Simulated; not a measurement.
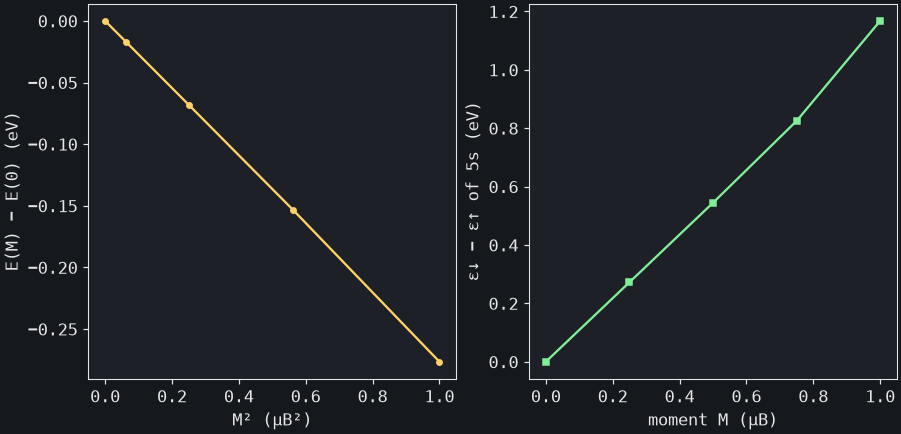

For Sn³⁺ in [Kr] 4d10 5s1, the spin moment of the 5s shell is fixed at a series of values. Theory: non-relativistic Kohn-Sham, PBE, spin-polarised, spherical densities, point nucleus (computed with the in-house radial solver). The plot shows the energy and the exchange splitting.

### What is the spin-polarisation energy, and which exchange integral follows?

The energy falls with the moment, to −0.277 eV at M = 1 μB, the largest moment run; with one electron or hole in the shell the exact energy would hardly depend on M, so most of the fall is the functional's fractional-spin error. A fit E = −I M²/4 gives an exchange integral I of about 1.1 eV, and the exchange splitting grows nearly in proportion to M, to 1.17 eV (1.2 eV per μB).

Run times: 5 timed runs behind this needed 0.13 s of wall time each, on one thread (processor not recorded).
